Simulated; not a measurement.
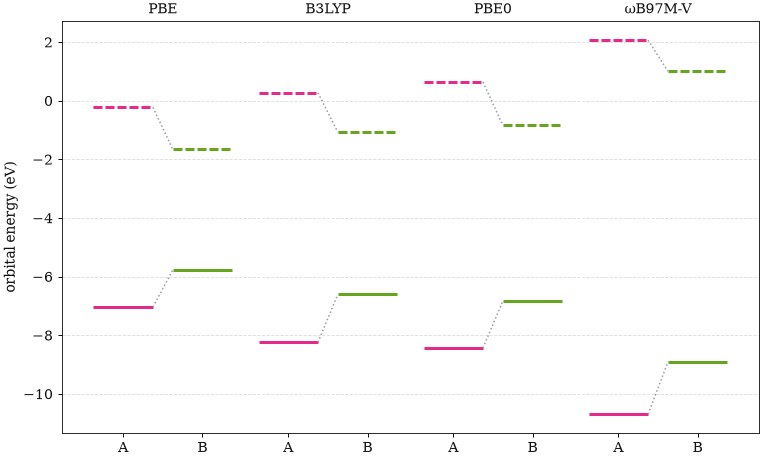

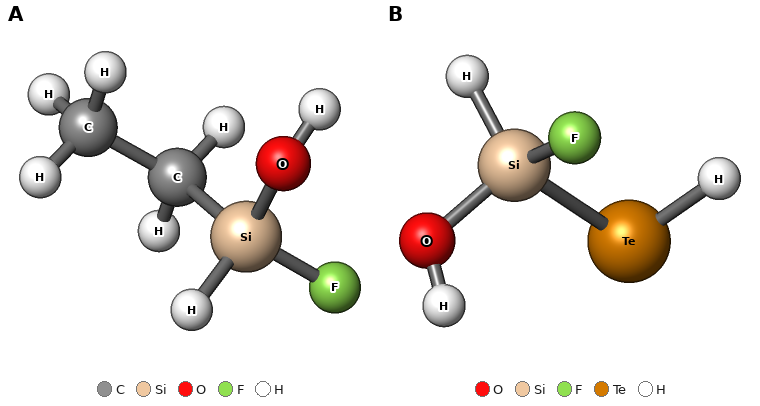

One change: A, C₂H₇FOSi (SMILES CC[Si@H](O)F), becomes B, SiH₃TeOF (SMILES O[Si@@H](F)[TeH]). C₂H₅ on Si is replaced by TeH. HOMO (solid) and LUMO (dashed) computed in def2-TZVPP at PBE0-D4/def2-TZVP geometries, both minima by their frequencies, gas phase. Empty levels above zero depend strongly on the basis.

**What does the change do to HOMO and LUMO?**

PBE: the HOMO rises by 1.25 eV, the LUMO falls by 1.42 eV, and the separation goes from 6.80 to 4.13 eV. B3LYP: the HOMO rises by 1.63 eV, the LUMO falls by 1.35 eV, and the separation goes from 8.51 to 5.53 eV. PBE0: the HOMO rises by 1.59 eV, the LUMO falls by 1.48 eV, and the separation goes from 9.06 to 5.99 eV. ωB97M-V: the HOMO rises by 1.78 eV, the LUMO falls by 1.06 eV, and the separation goes from 12.75 to 9.91 eV.

**Do the functionals agree on the effect?**

They agree on the direction for both levels; the HOMO shift lies between 1.25 and 1.78 eV and the LUMO shift between −1.48 and −1.06 eV, while the separations themselves differ by up to 5.9 eV between functionals.

Caveats: core potentials past krypton; spin-orbit coupling is left out, and with Te it can shift these values; one conformer of each flexible molecule.
